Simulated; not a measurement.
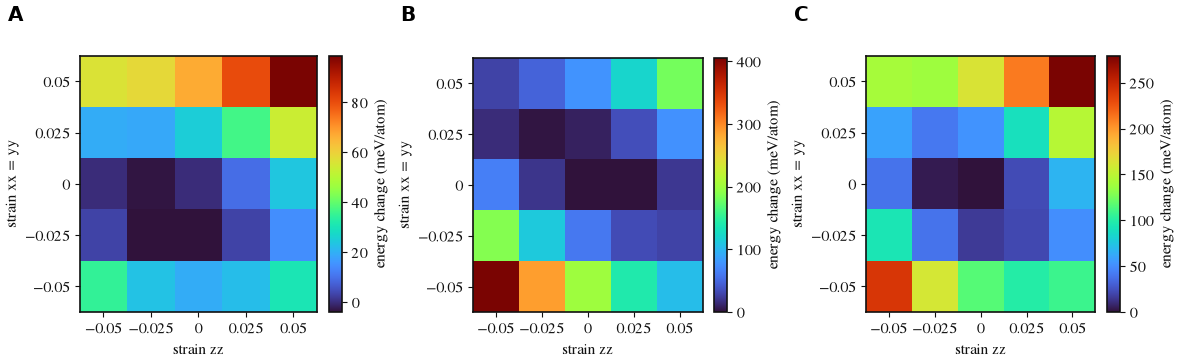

Each panel shows the map of the energy change over strain zz and strain xx = yy for one of these solids: CaGaSnH, P3m1 (No. 156), 20.7 Å³/atom; NbRu, P4/mmm (No. 123), 15.2 Å³/atom; TiOs, Pm-3m (No. 221), 14.6 Å³/atom.

Calculation: biaxial strain in the xy plane and strain along z of a crystal, fractional coordinates fixed, by plane-wave density functional theory with PAW datasets, free energies less that of the undisturbed cell, pressure positive in compression. Level: PBEsol, no spin polarisation.

### Which panel belongs to which solid?

A is CaGaSnH (energy change from −4 meV/atom to 99 meV/atom); B is NbRu (energy change from 0 meV/atom to 406 meV/atom); C is TiOs (energy change from 0 meV/atom to 280 meV/atom).

For CaGaSnH, limits of the calculation: gap closes along the scan on a mesh chosen for the insulator; narrow smearing for a metal; reference crystal is not relaxed.

For NbRu, limits of the calculation: reference crystal is not relaxed.

For TiOs, limits of the calculation: reference crystal is not relaxed.

Timing: 73 of the runs behind this (PBEsol single point; inputs of 2 to 4 atoms) took 3.6 to 34 s of wall time each (median 13 s), on one thread of Arm Neoverse V1 or Arm Neoverse V2. The hosts were shared with other jobs. The program was a development build.
